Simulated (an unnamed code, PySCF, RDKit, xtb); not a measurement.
# CH6FGaN+: a search for the lowest isomer

Only the formula CH6FGaN+ is given (charge +1). Aim: find the structure of lowest free energy at 298.15 K, then its properties.

Plan: many cheap relaxations first (GFN2-xTB), then density-functional screening, relaxation at B3LYP-D3(BJ)/def2-SVP, vibrations and a final energy. The numbers are computed, not measured.

6 further runs of the same task are left out: 6 set aside as unsound or not needed.

### 1 Candidates

A program enumerates the bonding patterns with one Lewis structure each (two rings at most, one unusual centre or charged pair), with their diastereomers. O–O, O–halogen and N–halogen bonds and N–N–N chains are not drawn. That gives 6 candidates.

| label | SMILES | spin |
| --- | --- | --- |
| c203 | [NH3+][GaH][CH2]F | singlet |
| c212 | [NH3+][C@H](F)[GaH2] | singlet |
| c291 | [NH3+][CH2][GaH][F] | singlet |
| c365 | C[NH2+][GaH][F] | singlet |
| c421 | FC[NH2+][GaH2] | singlet |
| c479 | [CH3][Ga]([NH3+])[F] | singlet |

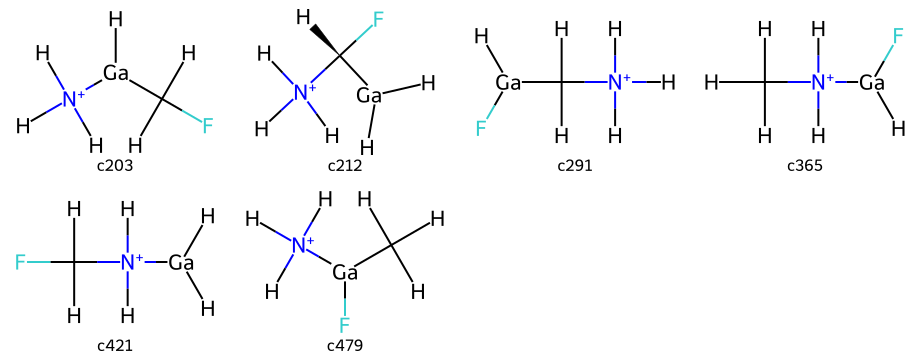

Structural formulas of the candidates.

Candidates are built by distance geometry, with a force field where one applies, in up to four conformers (letters a to d). 2 starts with atoms placed at random are added, to find patterns that the rules miss.

### 2 Search with GFN2-xTB

All 20 starts are relaxed the same way. One of them, c457 (atoms placed at random), in full:

Contents of start.xyz:

```xyz
10
c457
C     -2.190780    -0.917950     0.429520
F     -0.678420    -0.214600    -1.391640
Ga    -0.336360     0.314740     1.058860
N     -0.801000     2.088530     1.233820
H     -0.456190     1.026890    -0.059260
H      0.406690     2.297950     1.114830
H     -1.053810    -0.173840    -0.009030
H      1.349360     0.494960     1.225650
H      0.539750    -0.836590    -0.263290
H     -1.212740    -1.115710     1.874680
```

Launch:

```
xtb start.xyz --gfn 2 --opt --chrg 1
```

Output, shortened:

```text
* xtb version 6.7.1
[...]
          :  # basis functions                  28          :
[...]
          :  # electrons                        24          :
[...]
          :  Hamiltonian                  GFN2-xTB          :
[...]
          :  net charge                          1          :
          :  unpaired electrons                  0          :
[...]
   *** convergence criteria satisfied after 36 iterations ***
[...]
   *** GEOMETRY OPTIMIZATION CONVERGED AFTER 89 ITERATIONS ***
[...]
   *** convergence criteria satisfied after 3 iterations ***
[...]
         ::                     SUMMARY                     ::
         :::::::::::::::::::::::::::::::::::::::::::::::::::::
         :: total energy             -13.601162598736 Eh    ::
         :: gradient norm              0.000128155461 Eh/a0 ::
         :: HOMO-LUMO gap              2.239370005035 eV    ::
         ::.................................................::
         :: SCC energy               -13.716753424903 Eh    ::
         :: -> isotropic ES            0.099060531470 Eh    ::
         :: -> anisotropic ES         -0.008357328415 Eh    ::
         :: -> anisotropic XC          0.006535961738 Eh    ::
         :: -> dispersion             -0.004314412924 Eh    ::
         :: repulsion energy           0.115590826167 Eh    ::
         :: add. restraining           0.000000000000 Eh    ::
         :: total charge               1.000000000000 e     ::
         :::::::::::::::::::::::::::::::::::::::::::::::::::::
[...]
        12        2.0000           -0.5285833             -14.3835 (HOMO)
        13                         -0.4462880             -12.1441 (LUMO)
[...]
     #   Z          covCN         q      C6AA      α(0)
     1   6 C        3.204    -0.069    29.082     8.785
     2   9 F        0.938    -0.268    11.955     4.085
     3  31 Ga       1.128     0.373   305.138    44.312
     4   7 N        2.691    -0.097    23.139     7.144
     5   1 H        0.860     0.243     0.912     1.496
     6   1 H        0.860     0.243     0.912     1.496
     7   1 H        0.926     0.118     1.630     1.997
     8   1 H        0.426    -0.128    12.488     6.233
     9   1 H        0.740     0.467     0.387     0.983
    10   1 H        0.926     0.118     1.630     1.996
[...]
     #   Z sym  total        # sym  WBO       # sym  WBO       # sym  WBO
 ---------------------------------------------------------------------------
     1   6 C    3.952 --     4 N    1.385     7 H    0.940    10 H    0.940
                             3 Ga   0.408     8 H    0.276
     2   9 F    1.147 --     9 H    0.775     3 Ga   0.366
     3  31 Ga   1.584 --     8 H    0.518     1 C    0.408     2 F    0.366
                             4 N    0.229
     4   7 N    3.638 --     1 C    1.385     6 H    0.919     5 H    0.919
                             3 Ga   0.229     8 H    0.181
     5   1 H    0.941 --     4 N    0.919
     6   1 H    0.941 --     4 N    0.919
     7   1 H    0.986 --     1 C    0.940
     8   1 H    0.984 --     3 Ga   0.518     1 C    0.276     4 N    0.181
     9   1 H    0.779 --     2 F    0.775
    10   1 H    0.986 --     1 C    0.940
[...]
molecular dipole:
                 x           y           z       tot (Debye)
 q only:       -0.383      -0.197       0.285
   full:       -0.156      -0.460       0.025       1.236
molecular quadrupole (traceless):
[...]
          | TOTAL ENERGY              -13.601162598736 Eh   |
          | GRADIENT NORM               0.000128155461 Eh/α |
          | HOMO-LUMO GAP               2.239370005035 eV   |
           -------------------------------------------------
[...]
```

### 3 The minima found

20 of the 20 relaxations converged; 6 ended on a minimum already found. 14 distinct structures remain:

| label | start | SMILES after | spin | energy (kcal/mol) | note |
| --- | --- | --- | --- | --- | --- |
| c479b | drawn | [CH3][Ga]([NH3+])[F] | singlet | 0.0 |  |
| c365c | drawn | C[NH2+][GaH][F] | singlet | 6.7 |  |
| c365a | drawn | C[NH2+][GaH][F] | singlet | 7.0 |  |
| c365b | drawn | C[NH2+][GaH][F] | singlet | 7.1 |  |
| c291c | drawn | [NH3+][CH2][GaH][F] | singlet | 21.5 |  |
| c291d | drawn | [NH3+][CH2][GaH][F] | singlet | 30.3 |  |
| c291b | drawn | [NH3+][CH2][GaH][F] | singlet | 30.6 |  |
| c421c | drawn | FC[NH2+][GaH2] | singlet | 42.6 |  |
| c203c | drawn | [NH3+][GaH][CH2]F | singlet | 50.8 |  |
| c457 | random | [CH2][NH2].[FH].[GaH] ‡ | singlet | 51.1 | fell apart |
| c203b | drawn | [NH3+][GaH][CH2]F | singlet | 52.5 |  |
| c421d | drawn | FC[NH2+][GaH2] | singlet | 59.2 |  |
| c312 | random | [F][CH2][NH][GaH].[H][H] ‡ | singlet | 71.6 | fell apart |
| c212a | drawn | [NH3][CH]1[F][GaH2]1 ‡ | singlet | 76.2 |  |

‡ marks the bonded skeleton alone, with all bonds drawn single: no Lewis structure was assigned that passes a check against the bond lengths.

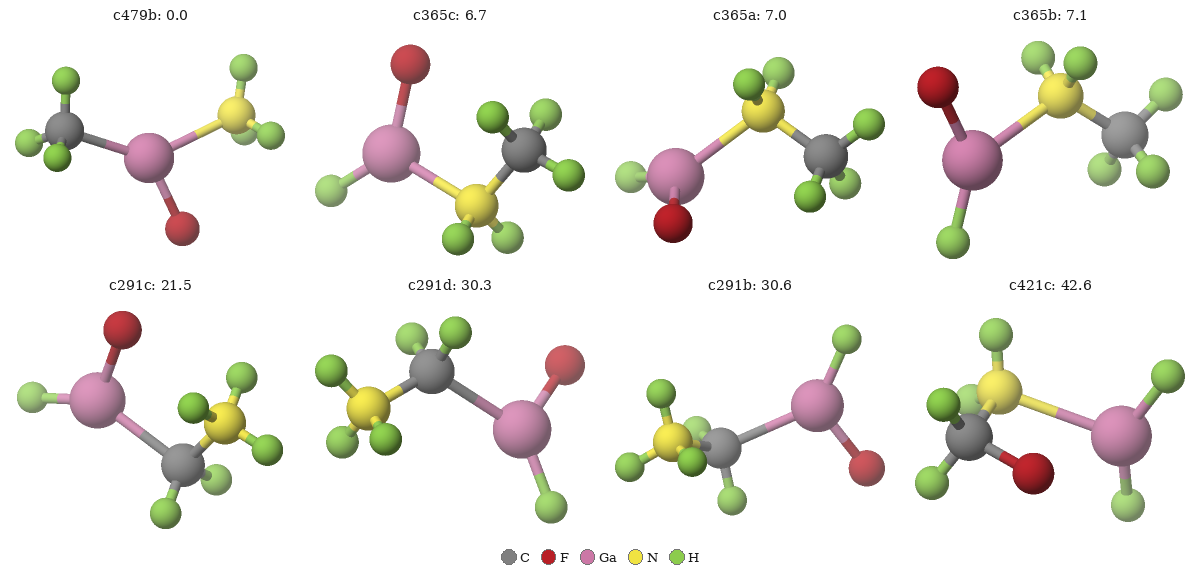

The 8 lowest minima that did not fall apart, with their GFN2-xTB energies in kcal/mol.

### 4 Single points on the low minima

A choice of the minima (the low ones first, few conformers of a pattern, up to a cap) and the lowest that fell apart get a single point at r2SCAN-D4/def2-SVP on the tight-binding geometry, and one at HF/STO-3G for comparison. The lowest singlets are also tried as triplets at the same geometry (label ending in t). Within 25 kcal/mol but not screened, among others: c365b. The first, c479b:

Contents of input.yaml:

```yaml
crystal:
  periodic: [false, false, false]
  atoms:
    - {symbol: C, position_ang: [-3.958474, -1.735498, 0.453250]}
    - {symbol: F, position_ang: [-0.902249, -1.271111, -1.167295]}
    - {symbol: Ga, position_ang: [-1.965619, -1.392379, 0.199515]}
    - {symbol: "N", position_ang: [-0.222744, -1.014911, 1.419680]}
    - {symbol: H, position_ang: [-4.171319, -1.782398, 1.521230]}
    - {symbol: H, position_ang: [-4.184866, -2.681235, -0.047301]}
    - {symbol: H, position_ang: [-4.489465, -0.909966, -0.028088]}
    - {symbol: H, position_ang: [-0.268466, -0.911098, 2.436097]}
    - {symbol: H, position_ang: [0.449020, -1.763933, 1.207267]}
    - {symbol: H, position_ang: [0.196515, -0.160116, 1.030402]}
basis:
  gaussian: {orbitals: def2-SVP}
total_charge: 1
hamiltonian: {xc: r2scan, dispersion: d4}
scf: {lower_state_search: off}
output: {orbitals: {seedname: orbitals}}
```

Launch:

```
dft run input.yaml --threads 2 --pin off --max-ram 4350MiB --events-out events.jsonl --progress --plain --runs-dir runs
```

Output, shortened:

```text
Warning: RAYON_NUM_THREADS=2 ignored (pool sized by the plan → 2); use --threads N
Functional definition: r2SCAN
  name "r2SCAN"
[...]
1181 factors; their error is unknown
[...]
mean field -57701.22094900 eV, -2120.4807585835 hartree, gradient 5.6e-6 eV, S^2 0.000000; 0 other end points of the search recorded, 0 dependent functions left out
reference -57701.22096070 eV, -2120.4807590136 hartree; 29, 29 occupied and 75, 75 virtual orbitals, 1181 factors
Total energy: -57701.25254306 eV, -2120.4819196438 hartree
Checks for a lower state left out: stability, starts, cluster_reference, orbital_swaps, neighbouring_geometries, increment
```

It took 1.1 s on 2 threads of Intel Xeon 6975P-C (Granite Rapids), shared host.

Relative energies in kcal/mol, each column from its lowest structure that stays in one piece:

| label | SMILES | spin | GFN2-xTB | HF/STO-3G | r2SCAN-D4/def2-SVP |
| --- | --- | --- | --- | --- | --- |
| c479b | [CH3][Ga]([NH3+])[F] | singlet | 0.0 | 0.8 | 0.0 |
| c365a | C[NH2+][GaH][F] | singlet | 7.0 | 0.0 | 15.6 |
| c365c | C[NH2+][GaH][F] | singlet | 6.7 | 0.8 | 15.8 |
| c291c | [NH3+][CH2][GaH][F] | singlet | 21.5 | 30.5 | 23.8 |
| c457 | [CH2][NH2].[FH].[GaH] ‡ | singlet | 51.1 | 182.8 | 86.5 |
| c479bt | [CH3][Ga]([NH3+])[F] | triplet | – | – | 124.0 |
| c365at | C[NH2+][GaH][F] | triplet | – | – | 159.4 |

‡ marks the bonded skeleton alone, with all bonds drawn single: no Lewis structure was assigned that passes a check against the bond lengths.

### 5 Relaxing the best candidates

3 candidates are relaxed at B3LYP-D3(BJ)/def2-SVP (chosen among the lowest in one piece). The first, c479b:

Contents of input.yaml:

```yaml
crystal:
  periodic: [false, false, false]
  atoms:
    - symbol: C
      position_ang: [-3.958474, -1.735498, 0.453250]
    - symbol: F
      position_ang: [-0.902249, -1.271111, -1.167295]
    - symbol: Ga
      position_ang: [-1.965619, -1.392379, 0.199515]
    - symbol: "N"
      position_ang: [-0.222744, -1.014911, 1.419680]
    - symbol: H
      position_ang: [-4.171319, -1.782398, 1.521230]
    - symbol: H
      position_ang: [-4.184866, -2.681235, -0.047301]
    - symbol: H
      position_ang: [-4.489465, -0.909966, -0.028088]
    - symbol: H
      position_ang: [-0.268466, -0.911098, 2.436097]
    - symbol: H
      position_ang: [0.449020, -1.763933, 1.207267]
    - symbol: H
      position_ang: [0.196515, -0.160116, 1.030402]
basis:
  gaussian: {orbitals: def2-SVP}
magnetization: {spin_polarized: false, initial_magnetization: 0}
hamiltonian: {xc: {name: B3LYP}, dispersion: d3bj}
scf: {lower_state_search: off}
total_charge: 1
relax: {f_tol: 0.003}
```

Launch:

```
dft run input.yaml --threads 2 --pin off --max-ram 4350MiB --events-out events.jsonl --progress --plain --runs-dir runs
```

Output, shortened:

```text
Warning: RAYON_NUM_THREADS=2 ignored (pool sized by the plan → 2); use --threads N
[...]
Functional definition: B3LYP
  name "B3LYP"
[...]
1123 factors; integrals over basis functions are off by at most 6.0e-4 eV
[...]
mean field -57705.56530672 eV, -2120.6404107848 hartree, gradient 9.2e-6 eV, S^2 0.000000; 0 other end points of the search recorded, 0 dependent functions left out
[...]
reference -57705.56555065 eV, -2120.6404197491 hartree; 29, 29 occupied and 75, 75 virtual orbitals, 1123 factors
relax step   1: F+E_penalty+E_count = -57705.82219351 eV  Δ(F+E_penalty+E_count) = +0.000e0 eV  max|allowed force component| = 1.268e0 eV/Å  Δτ_max = 0.0000 Å  (14 SCF iters, accepted)
[...]
relax step  12: F+E_penalty+E_count = -57706.00636273 eV  Δ(F+E_penalty+E_count) = +9.186e-4 eV  max|allowed force component| = 1.946e-1 eV/Å  Δτ_max = 0.0986 Å  (18 SCF iters, rejected (line search))
[...]
Atom 1 at    -1.016868    -0.793000    -1.377499 Å, force    -0.000056     0.000048    -0.000132 eV/Å
Atom 2 at    -1.940757    -1.250108     0.016650 Å, force     0.000140     0.000002    -0.000106 eV/Å
Atom 3 at    -0.386010    -1.069709     1.360504 Å, force    -0.000382    -0.000242    -0.000768 eV/Å
Atom 4 at    -3.798331    -1.969083     1.588036 Å, force    -0.000072    -0.000013     0.000019 eV/Å
Atom 5 at    -3.983808    -2.695013    -0.055017 Å, force     0.000062    -0.000035    -0.000010 eV/Å
Atom 6 at    -4.421329    -0.976991     0.213705 Å, force     0.000067     0.000009    -0.000009 eV/Å
Atom 7 at    -0.542137    -0.367585     2.095311 Å, force    -0.000148     0.000802     0.000785 eV/Å
Atom 8 at    -0.142130    -1.943701     1.844199 Å, force     0.000198    -0.000842     0.000509 eV/Å
Atom 9 at     0.445903    -0.774257     0.831251 Å, force     0.000151     0.000192    -0.000375 eV/Å
Dipole moment:     0.302347    -0.110350     1.172176 e Å
Checks for a lower state left out: stability, starts, cluster_reference, orbital_swaps, neighbouring_geometries, increment
```

Run time: 65 s. Hardware: 2 threads of Intel Xeon 6975P-C (Granite Rapids), shared host.

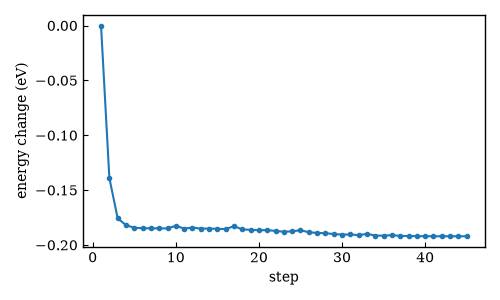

Energy along the run, all evaluated steps.

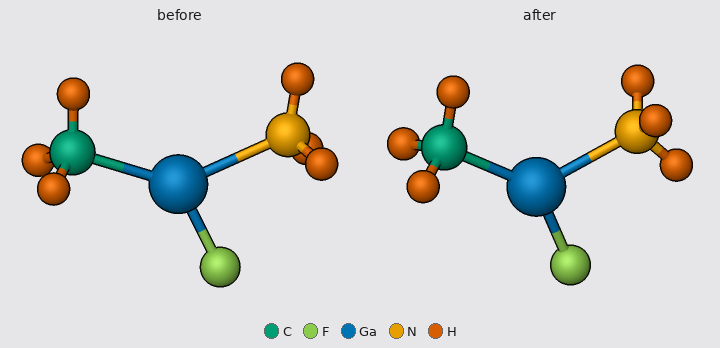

Before and after, at one scale.

After the run. Bond lengths: C1–Ga3 1.932 Å, F2–Ga3 1.734 Å, Ga3–N4 2.063 Å, C1–H5 1.098 Å, C1–H6 1.101 Å, C1–H7 1.101 Å, N4–H8 1.028 Å, N4–H9 1.028 Å, N4–H10 1.029 Å. Some angles: C1–Ga3–F2 140.4°, C1–Ga3–N4 123.9°, F2–Ga3–N4 95.7°, Ga3–C1–H5 110.6°, Ga3–C1–H6 108.1°, Ga3–C1–H7 108.1°, Ga3–N4–H8 114.3°, Ga3–N4–H9 114.3°, Ga3–N4–H10 107.4°, H5–C1–H6 110.4°.

### 6 The relaxed candidates

| label | spin | r2SCAN-D4/def2-SVP (kcal/mol) | B3LYP-D3(BJ)/def2-SVP, relaxed (kcal/mol) | time |
| --- | --- | --- | --- | --- |
| c479b | singlet | 0.0 | 0.0 | 65 s |
| c365a | singlet | 15.6 | 17.4 | 31 s |
| c365c | singlet | 15.8 | 17.4 | 16 s |

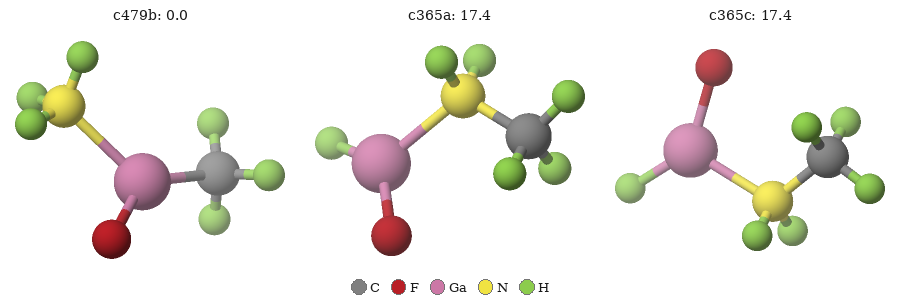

The relaxed structures, with energies at B3LYP-D3(BJ)/def2-SVP in kcal/mol.

### 7 Vibrations and thermal terms

The lowest few in one piece go on as finalists. Harmonic vibrations at B3LYP-D3(BJ)/def2-SVP test each finalist and give the zero-point energy and the thermal terms. The first, c479b:

Contents of input.yaml:

```yaml
crystal:
  periodic: [false, false, false]
  atoms:
    - {symbol: C, position_ang: [-3.732199, -1.783198, 0.507617]}
    - {symbol: F, position_ang: [-1.016868, -0.793000, -1.377499]}
    - {symbol: Ga, position_ang: [-1.940757, -1.250108, 0.016650]}
    - {symbol: "N", position_ang: [-0.386010, -1.069709, 1.360504]}
    - {symbol: H, position_ang: [-3.798331, -1.969083, 1.588036]}
    - {symbol: H, position_ang: [-3.983808, -2.695013, -0.055017]}
    - {symbol: H, position_ang: [-4.421329, -0.976991, 0.213705]}
    - {symbol: H, position_ang: [-0.542137, -0.367585, 2.095311]}
    - {symbol: H, position_ang: [-0.142130, -1.943701, 1.844199]}
    - {symbol: H, position_ang: [0.445903, -0.774257, 0.831251]}
basis:
  gaussian: {orbitals: def2-SVP}
total_charge: 1
hamiltonian: {xc: {name: B3LYP}, dispersion: d3bj}
scf: {lower_state_search: "off"}
phonons: {}
```

Launch:

```
dft run input.yaml --threads 2 --pin off --max-ram 4350MiB --events-out events.jsonl --progress --plain --runs-dir runs
```

Output, shortened:

```text
Warning: RAYON_NUM_THREADS=2 ignored (pool sized by the plan → 2); use --threads N
[... 2 set-up lines as earlier in the session ...]
[...]
1127 factors; integrals over basis functions are off by at most 3.5e-4 eV
[...]
mean field -57705.74981489 eV, -2120.6471913353 hartree, gradient 9.0e-6 eV, S^2 0.000000; 0 other end points of the search recorded, 0 dependent functions left out
[...]
reference -57705.75005526 eV, -2120.6472001686 hartree; 29, 29 occupied and 75, 75 virtual orbitals, 1127 factors
[...]
1127 factors; integrals over basis functions are off by at most 3.5e-4 eV
mean field -57705.74966796 eV, -2120.6471859355 hartree, gradient 2.5e-6 eV, S^2 0.000000; 0 other end points of the search recorded, 0 dependent functions left out
[...]
reference -57705.74990836 eV, -2120.6471947700 hartree; 29, 29 occupied and 75, 75 virtual orbitals, 1127 factors
[...]
Atom 3 at    -0.386010    -1.069709     1.360504 Å, force    -0.000341    -0.000277    -0.000813 eV/Å
Atom 4 at    -3.798331    -1.969083     1.588036 Å, force    -0.000076    -0.000060     0.000024 eV/Å
Atom 5 at    -3.983808    -2.695013    -0.055017 Å, force     0.000063    -0.000076    -0.000012 eV/Å
Atom 6 at    -4.421329    -0.976991     0.213705 Å, force     0.000058     0.000012     0.000039 eV/Å
Atom 7 at    -0.542137    -0.367585     2.095311 Å, force    -0.000126     0.000783     0.000767 eV/Å
Atom 8 at    -0.142130    -1.943701     1.844199 Å, force     0.000208    -0.000830     0.000486 eV/Å
Atom 9 at     0.445903    -0.774257     0.831251 Å, force     0.000165     0.000192    -0.000361 eV/Å
Dipole moment:     0.302346    -0.110350     1.172176 e Å
Vibrations: 21.01 59.51 122.50 144.94 174.21 414.66 575.38 669.10 706.82 756.01 778.99 804.21 1234.60 1312.84 1412.42 1413.92 1606.22 1617.74 3049.27 3156.62 3176.97 3405.52 3503.46 3507.64 cm⁻¹, zero-point energy 2.084457 eV
Checks for a lower state left out: stability, starts, cluster_reference, orbital_swaps, neighbouring_geometries, increment
```

Wall time 78 s (2 threads of Intel Xeon 6975P-C (Granite Rapids), shared host).

### 8 Zero-point energy and free-energy terms

At 298.15 K and 1 atm, ideal gas, rigid rotor and harmonic oscillator:

| label | SMILES | spin | point group | lowest mode (cm⁻¹) | zero-point (kcal/mol) | G − E (kcal/mol) |
| --- | --- | --- | --- | --- | --- | --- |
| c479b | [CH3][Ga]([NH3+])[F] | singlet | Cs | 21 | 48.1 | 27.0 |
| c365a | C[NH2+][GaH][F] | singlet | C1 | 27 | 48.1 | 27.9 |
| c365c | C[NH2+][GaH][F] | singlet | Cs | 19i | 48.0 | 29.5 |

Chiral structures get −RT ln 2 for their mirror image.

c365c keeps an imaginary mode, a small one that points to a nearly free motion; the harmonic terms are rough for it.

### 9 The final energy

Single points at CCSD(T)/def2-SVP + MP2/def2-TZVPP - MP2/def2-SVP on the refined geometries decide the order.

c479b, CCSD(T)/def2-SVP:

Edit input.yaml of step 7 so:

```diff
@@ -16,4 +16,3 @@
 total_charge: 1
-hamiltonian: {xc: {name: B3LYP}, dispersion: d3bj}
-scf: {lower_state_search: "off"}
-phonons: {}
+magnetization: {spin_polarized: false}
+correlation: {method: ccsd_t, frozen_orbitals: {C: 1, "N": 1, H: 0, Ga: 9, F: 1}}
```

Launch:

```
dft run input.yaml --threads 2 --pin off --max-ram 4350MiB --events-out events.jsonl --progress --plain --runs-dir runs
```

Output, shortened:

```text
Warning: RAYON_NUM_THREADS=2 ignored (pool sized by the plan → 2); use --threads N
Functional definition: HF
  name "HF"
[...]
1049 factors; integrals over basis functions are off by at most 1.2e-3 eV
[...]
mean field -57632.35794403 eV, -2117.9500898280 hartree, gradient 1.0e-6 eV, S^2 0.000000; 0 other end points of the search recorded, 0 dependent functions left out
12 core orbitals not correlated: weight in the atoms' cores, before any rotation towards them, 1.000 or more for the frozen orbitals, at most 0.000 for the correlated occupied ones
reference -57632.35794403 eV, -2117.9500898280 hartree; 17, 17 occupied and 75, 75 virtual orbitals, 1049 factors
second order -19.56284357 eV of doubles, -0.00000000 eV of singles
cycle   1  -19.48713097 eV  change    7.6e-2 eV  update   1.1e-1
[...]
cycle   9  -20.13239045 eV  change    1.2e-6 eV  update   2.6e-5
perturbative correction -0.51491299 eV, -0.0189227034 hartree
Total energy: -57653.00524748 eV, -2118.7088642342 hartree
```

It took 6.3 s on 2 threads of Intel Xeon 6975P-C (Granite Rapids), shared host.

### 10 c479b at MP2/def2-TZVPP

Edit input.yaml of step 9 so:

```diff
@@ -6,3 +6,3 @@
     - {symbol: Ga, position_ang: [-1.940757, -1.250108, 0.016650]}
-    - {symbol: "N", position_ang: [-0.386010, -1.069709, 1.360504]}
+    - {symbol: N, position_ang: [-0.386010, -1.069709, 1.360504]}
     - {symbol: H, position_ang: [-3.798331, -1.969083, 1.588036]}
@@ -14,5 +14,7 @@
 basis:
-  gaussian: {orbitals: def2-SVP}
+  gaussian:
+    orbitals: def2-TZVPP
 total_charge: 1
-magnetization: {spin_polarized: false}
-correlation: {method: ccsd_t, frozen_orbitals: {C: 1, "N": 1, H: 0, Ga: 9, F: 1}}
+correlation:
+  method: mp2
+  frozen_orbitals: {C: 1, "N": 1, H: 0, Ga: 9, F: 1}
```

Launch:

```
dft run input.yaml --threads 2 --pin off --max-ram 4350MiB --events-out events.jsonl --progress --plain --runs-dir runs
```

Output:

```text
Warning: RAYON_NUM_THREADS=2 ignored (pool sized by the plan → 2); use --threads N
[... 2 set-up lines as earlier in the session ...]
  exchange = exact_x
  correlation = 0
1353 factors; integrals over basis functions are off by at most 1.0e-3 eV
mean field evaluation 1: about -57638.3937 eV, gradient 6.5e1 eV
mean field evaluation 2: about -57638.4827 eV, gradient 6.5e1 eV
mean field evaluation 4: about -57645.5423 eV, gradient 5.0e0 eV
mean field evaluation 8: about -57645.6267 eV, gradient 3.9e-1 eV
mean field evaluation 16: about -57645.6281 eV, gradient 2.8e-6 eV
mean field -57645.62805583 eV, -2118.4377574417 hartree, gradient 2.8e-6 eV, S^2 0.000000; 0 other end points of the search recorded, 0 dependent functions left out
12 core orbitals not correlated: weight in the atoms' cores, before any rotation towards them, 1.000 or more for the frozen orbitals, at most 0.000 for the correlated occupied ones
reference -57645.62805583 eV, -2118.4377574417 hartree; 17, 17 occupied and 196, 196 virtual orbitals, 1353 factors
second order -23.60911523 eV of doubles, -0.00000000 eV of singles
Total energy: -57669.23717106 eV, -2119.3053764237 hartree
```

It took 3 s on 2 threads of Intel Xeon 6975P-C (Granite Rapids), shared host.

(Continued in part 2 of 2.)
